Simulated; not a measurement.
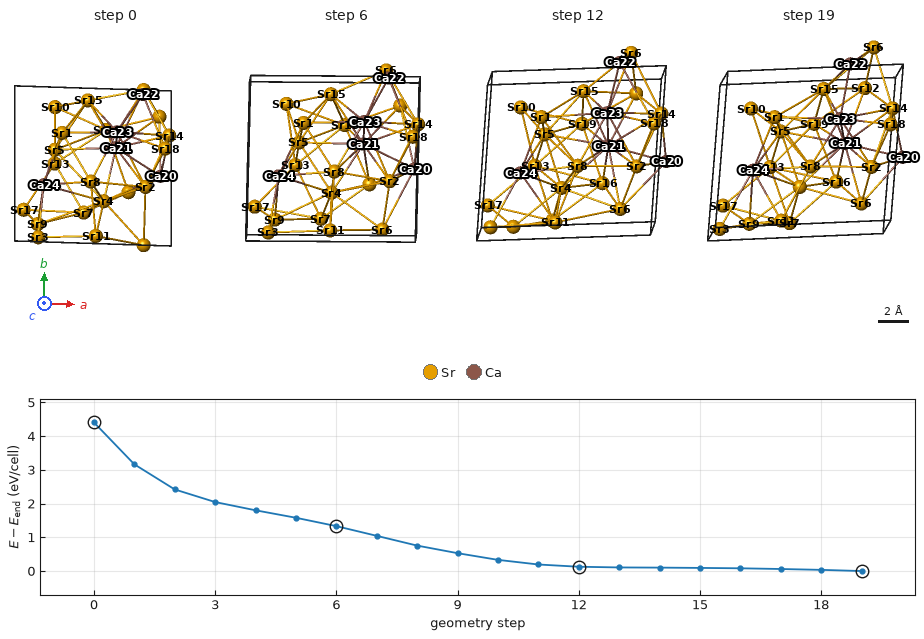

Frames of a relaxation of an amorphous cell of composition Sr19Ca5 (coarse preliminary run), marked on the history of the run. Style: ball-and-stick. Shown: the cell of the calculation, along the c axis.

Case: the quenched liquid.

All numbers below come from DFT PBE, scalar-relativistic, plane waves, PAW.

Input file:
```yaml
crystal:
  lattice:
    - [10.49788, -0.166876, 0.073854]
    - [-0.166876, 10.389535, 0.221377]
    - [0.073854, 0.221377, 11.199018]
  atoms:
    - { symbol: Sr, position: [0.3037581926, 0.7068556052, 0.7662294912] }
    - { symbol: Sr, position: [0.8352065887, 0.3756691202, 0.711817364] }
    - { symbol: Sr, position: [0.1507144984, 0.0285301395, 0.7118275182] }
    - { symbol: Sr, position: [0.5690465608, 0.2745189668, 0.4920738492] }
    - { symbol: Sr, position: [0.2566763894, 0.5966185448, 0.4030769678] }
    - { symbol: Sr, position: [0.8235152417, 0.9996519786, 0.5057617622] }
    - { symbol: Sr, position: [0.4403268118, 0.1974479005, 0.1927952121] }
    - { symbol: Sr, position: [0.4865607574, 0.3985839717, 0.8440107712] }
    - { symbol: Sr, position: [0.147589531, 0.1134087502, 0.3845740098] }
    - { symbol: Sr, position: [0.2582649599, 0.8715944409, 0.0812799446] }
    - { symbol: Sr, position: [0.5181217043, 0.0490786344, 0.8255046568] }
    - { symbol: Sr, position: [0.9239927532, 0.831222382, 0.2159706537] }
    - { symbol: Sr, position: [0.2557243307, 0.5075328787, 0.0951414019] }
    - { symbol: Sr, position: [0.9866522718, 0.7118071687, 0.5716519652] }
    - { symbol: Sr, position: [0.4675908311, 0.9214038117, 0.4310104402] }
    - { symbol: Sr, position: [0.7263165019, 0.3379219006, 0.0754149154] }
    - { symbol: Sr, position: [0.0576714641, 0.2030399164, 0.0500871809] }
    - { symbol: Sr, position: [0.9605783612, 0.6268618448, 0.9477074451] }
    - { symbol: Sr, position: [0.5866650256, 0.7352385636, 0.1055715755] }
    - { symbol: Ca, position: [0.9309644674, 0.4476017402, 0.3230508421] }
    - { symbol: Ca, position: [0.645742855, 0.6222631315, 0.4319966723] }
    - { symbol: Ca, position: [0.8188280581, 0.9711477148, 0.896669742] }
    - { symbol: Ca, position: [0.6531616123, 0.7249520232, 0.7400458065] }
    - { symbol: Ca, position: [0.185311379, 0.3685537944, 0.6634611242] }
  symmetry: { detect: false }
basis:
  ecutwfc: 420
kpoints:
  mp_grid: { grid: [2, 2, 1], shift: [0.5, 0.5, 0.0] }
hamiltonian:
  xc: pbe
scf:
  occupations: { method: gaussian, width: 0.1 }
  lower_state_search: "off"
output:
  forces: true
  stress: true
  eigenvalues: true
relax:
  adjacent_minimum: "off"
  f_tol: 0.04
  max_steps: 70
  cell: { stress_tol: 0.3 }
```

Run as
```bash
dft run input.yaml --threads 2 --pin off --max-ram 5120MiB --backend cpu --events-out ev --progress --plain --runs-dir out
```

Describe the path.

The run was cut off at its time limit before the relaxation converged, so the last structure is only a point on the way. After 19 geometry steps the energy has fallen by 4.409 eV per cell of the calculation. The largest force component goes from 0.77 to 0.042 eV/Å. The pressure goes from 1.11 to −0.03 GPa. Sr6 moves most relative to the cell: 1.74 Å roughly along [0 3 −1]. By element the largest moves are Sr 1.74 Å, Ca 1.69 Å. Cell: a 10.499 → 11.773 Å (+12.1 %), b 10.393 → 10.557 Å (+1.6 %), c 11.201 → 10.620 Å (−5.2 %), α 87.7° → 78.2°, β 89.2° → 84.1°, γ 91.8° → 82.7°. Volume +4.7 %. Near-neighbour distances that change, for instance: Sr4–Ca20 4.512 → 7.178 Å, Sr6–Ca21 6.813 → 4.177 Å, Sr6–Ca21 (another image) 4.404 → 6.828 Å, Sr17–Ca22 3.888 → 6.110 Å. Near contacts open: Sr16–Ca20 (3.72 → 5.74 Å), Sr2–Sr4 (3.90 → 6.09 Å). Bond angles that change, for instance: Sr6–Sr4–Ca21 124.9° → 59.0°, Sr3–Ca22–Sr11 130.8° → 173.9°, Sr3–Ca22–Sr12 104.1° → 67.7°. From step 0 to 6: Sr7 moves most (1.09 Å), volume +6.3 %, energy −3.077 eV per cell of the calculation. From step 6 to 12: Ca22 moves most (1.02 Å), volume −1.8 %, energy −1.205 eV per cell of the calculation. From step 12 to 19: Ca22 moves most (0.98 Å), volume +0.3 %, energy −0.128 eV per cell of the calculation.

Limits of the set-up: the k-point mesh may be coarse for a cell with partly filled bands.

Time and hardware: the PBE cell relaxation behind this (24 atoms in its input) was stopped at its time limit after 12 min of wall time on 2 threads of Arm Neoverse V1, with a peak memory of 1.9 GiB. The host was shared, and the program was a development build.
